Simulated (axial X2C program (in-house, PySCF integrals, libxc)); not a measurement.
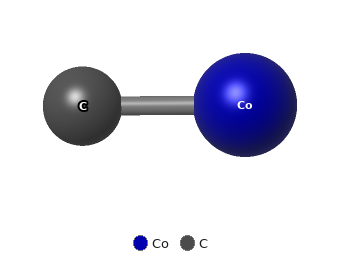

*The molecule at the reference distance of 1.712 Å.*

# Run report: CoC⁻, relativistic diatomic calculation

- system: CoC⁻, single determinant with M_S = 1 and |Λ| = 3 (not the lowest found).
- method: PBE0, spin-free X2C-1e, Co dyall-acv3z, C dyall-av3z (cores contracted) (axial X2C program (in-house, PySCF integrals, libxc))

## Log
```
spin-free X2C-1e  PBE0
basis functions 182  fitting functions 949  grid points 5078
iter        total energy     max residual
   1      -1429.217286280     2.04e+00
   2      -1430.977978062     4.62e-02
   3      -1430.251011843     3.10e-01
   4      -1430.968893655     5.71e-02
   5      -1431.007187668     2.13e-02
   6      -1431.012575377     1.25e-02
   7      -1431.014009956     1.65e-03
   8      -1431.014054960     6.80e-04
   9      -1431.014063237     2.44e-04
  10      -1431.014067315     2.15e-04
  11      -1431.014071768     7.39e-05
  12      -1431.014073319     5.65e-05
  13      -1431.014074527     3.30e-05
  14      -1431.014075017     7.12e-06
  15      -1431.014075026     6.06e-06
  16      -1431.014075027     1.98e-06
converged
one-electron -2086.49196786  Coulomb 670.45892004  exact exchange -15.87615198  xc functional -49.17888701  nuclear repulsion 50.07401178
```

## The points of the curve

```
R (Å)   E (hartree)  dipole (D; origin at the first atom, positive when the second is positive)  highest filled (eV)  lowest empty (eV)
1.489  −1431.008494                                                                       −2.08                 0.50               1.91
1.558  −1431.016414                                                                       −2.71                 0.51               1.90
1.609  −1431.018021                                                                       −3.17                 0.54               1.89
1.661  −1431.016996                                                                       −3.59                 0.58               1.87
1.712  −1431.014075                                                                       −3.97                 0.63               1.86
1.772  −1431.009000                                                                       −4.37                 0.69               1.84
1.832  −1431.002703                                                                       −4.74                 0.76               1.82
1.909  −1430.993483                                                                       −5.18                 0.83               1.79
2.003  −1430.981372                                                                       −5.63                 0.90               1.74
```

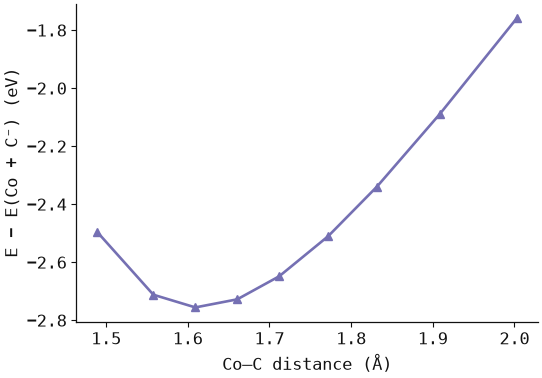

*Energy at 9 bond lengths, for one set of occupations held fixed; the line joins the points.*

A polynomial of degree 6 through 8 points gives rₑ = 1.612 Å, ωₑ = 849.5 cm⁻¹, ωₑxₑ = 7.0 cm⁻¹ and Bₑ = 0.6505 cm⁻¹. The minimum lies 2.76 eV below Co + C⁻, each computed as one determinant at the same level.

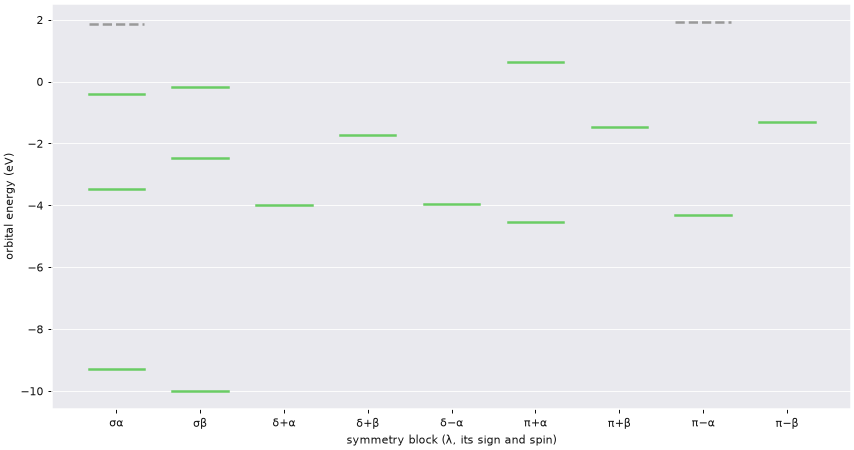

*Orbital energies near the frontier at 1.71 Å, filled (solid) and empty (dashed); a label such as π−α means λ = −1 and α spin.*

The highest filled orbital (π+α; 65 % C p, 26 % Co p) lies at 0.63 eV, the lowest empty one (σα; 94 % Co p, 4 % Co s) at 1.86 eV. A filled level above zero is held only by the finite basis .

## Input file
```
{"zs": [27, 6], "q": -1, "bas": ["dyall-acv3z", "dyall-av3z"], "levels": ["PBE0", "HF", "PBE"], "cc": true, "r0": 1.7, "thr": -2.0, "nmax": 90, "npts": 10, "nst": 2, "ntry": 6}
```

The line is the task of a batch: nuclear charges, charge, bases, the levels to run, a first guess of the distance and further settings. This report covers PBE0 without spin-orbit coupling. The log is that of the reference distance 1.712 Å.

Launched within a batch (the task file carries these settings):
```bash
python <driver script> task.json out
```

## Summary

```tsv
quantity	value
outcome	converged; a filled level lies above zero
bond length rₑ	1.612 Å
ωₑ	849.5 cm⁻¹
energy at the minimum	−1431.01802 hartree
depth below the fragments	2.76 eV
largest ⟨S²⟩ along the curve	3.16
hardware	1 thread of Arm Neoverse V2, 24 GiB of memory available, shared host
wall time	8.2 s
peak memory	0.9 GiB
```

## Notes

The highest filled level (PBE0, up to 0.90 eV) lies above zero. That is common for anions, where the functional's self-interaction leaves the outer electrons unbound; only the finite basis holds them, so such levels depend on it. ⟨S²⟩ reaches 3.16 where a pure state of this multiplicity has 2.00, so the determinant is spin-contaminated. To bear in mind: 9 of the 10 points asked for were kept.
